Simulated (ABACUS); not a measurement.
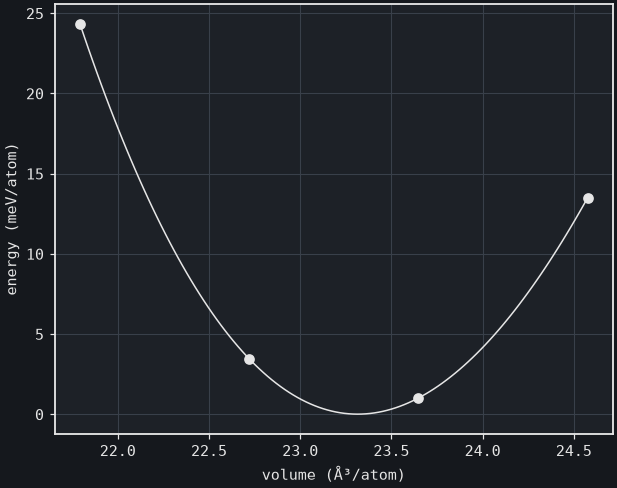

The figure shows the energy against volume for Ba₂Tl₅V₃O₁₂, space group P1 (No. 1) (cell built by us, not taken from a database).

The given structure:
```
Ba V Tl O
1.0
     6.65272    0.04946    0.02017
     2.86070    8.36464    0.00384
     2.68279    2.46936    9.19569
Ba V Tl O
2 3 5 12
Direct
  0.80419 0.04665 0.02264
  0.21205 0.95157 0.34012
  0.74540 0.70796 0.33582
  0.25963 0.26599 0.03225
  0.04074 0.07695 0.66106
  0.25636 0.39847 0.35003
  0.58966 0.34866 0.60553
  0.57327 0.88069 0.66842
  0.74552 0.49664 0.11648
  0.11891 0.64206 0.74303
  0.28433 0.09717 0.54175
  0.85350 0.49575 0.34386
  0.40255 0.20448 0.17282
  0.88414 0.05377 0.55967
  0.14017 0.47956 0.98899
  0.54627 0.73631 0.48712
  0.90594 0.24279 0.73262
  0.61543 0.80058 0.18857
  0.05538 0.16451 0.10164
  0.08209 0.90404 0.80708
  0.44178 0.20123 0.89187
  0.94269 0.80417 0.30862
```

Method: DFT in plane waves or numerical atomic orbitals with pseudopotentials, collinear spins; energies at scaled volumes of the given cell, shape and fractions fixed, counted from the fit's minimum, third-order Birch-Murnaghan fit (ABACUS 3.10.1). Level: PBE, spin-orbit coupling, collinear spin.

| setting | value |
| --- | --- |
| k mesh | 3×3×2 |
| occupations | Fermi–Dirac |
| smearing width | 0.05 eV |
| potentials | PseudoDojo NC FR 0.4 PBE stringent |
| wave cutoff | 1361 eV |
| density cutoff | 5442 eV |
| program settings | basis DZP |

From this curve and the settings, what does the calculation give for the pressure at the same points?

The pressure falls from 5.44 GPa at volume 21.79 Å³/atom to −3.27 GPa at 24.57 Å³/atom, and changes sign near 23.34 Å³/atom.

```json
{"volume (Å³/atom)": "21.79", "pressure (GPa)": "5.44"}
{"volume (Å³/atom)": "22.72", "pressure (GPa)": "1.90"}
{"volume (Å³/atom)": "23.65", "pressure (GPa)": "-0.96"}
{"volume (Å³/atom)": "24.57", "pressure (GPa)": "-3.27"}
```

Limits of the calculation: home made orbitals; shape and atomic fractions are frozen while scaling, which makes layered, chain and framework solids too stiff.

Cost: 4 of the runs behind this (PBE equation of state with spin-orbit coupling; inputs of 22 atoms) took 2.6 to 3.3 min of wall time each, on 8 MPI ranks of Intel Xeon Platinum 8488C (Sapphire Rapids). The hosts were shared with other jobs, which can slow a run.
